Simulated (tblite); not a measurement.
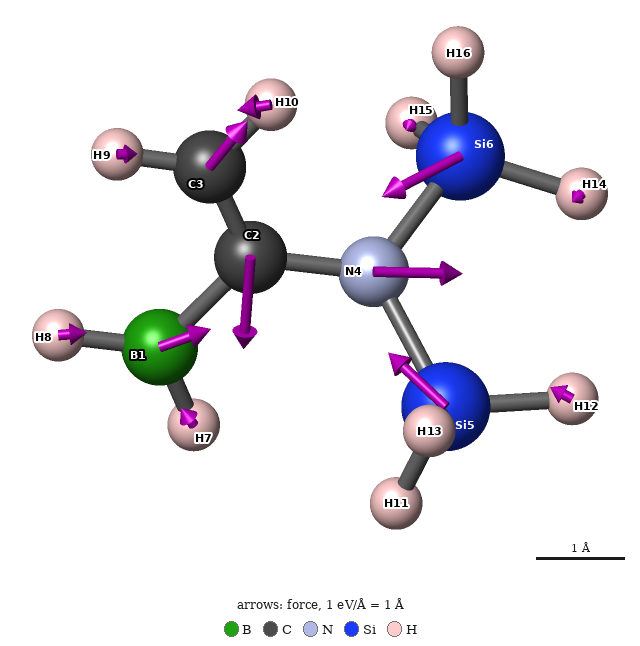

Starting geometry of C$_{2}$H$_{10}$BNSi$_{2}$ with the computed forces as purple arrows. A ball-and-stick model, seen face on.

These are results of tblite, GFN2-xTB geometry optimisation, gas phase, not measurements. 

**Is this structure relaxed? If not, where do the atoms go?**

It isn't relaxed: the largest force vector, on C2, is 1.24 eV/Å. The final displacements have little in common with the starting forces (cosine between the two patterns 0.09). The energy falls by 0.294 eV in 193 geometry steps. H13 moves most after the best rigid fit: 1.04 Å. Largest moves by element: H 1.04 Å, B 0.43 Å, C 0.39 Å, Si 0.14 Å, N 0.04 Å. Among the contacts that change: N4–Si6 1.801 → 1.745 Å, N4–Si5 1.793 → 1.743 Å, B1–C2 1.587 → 1.546 Å, C2–N4 1.433 → 1.405 Å. Bond angles that change, for instance: N4–Si6–H14 110.6° → 106.2°, N4–Si5–H12 110.9° → 106.9°, C2–C3–H10 119.5° → 123.0°. Among other motions, groups turn about N4–Si5 by about 35°, C2–N4 by about 25°, B1–C2 by about 20°.

Time and hardware: the GFN2-xTB geometry optimisation behind this (16 atoms in its input) took 2.2 s (wall time) on one thread of Arm Neoverse N1, with a peak memory of 0.18 GiB. The host was shared with other jobs, which can slow a run.
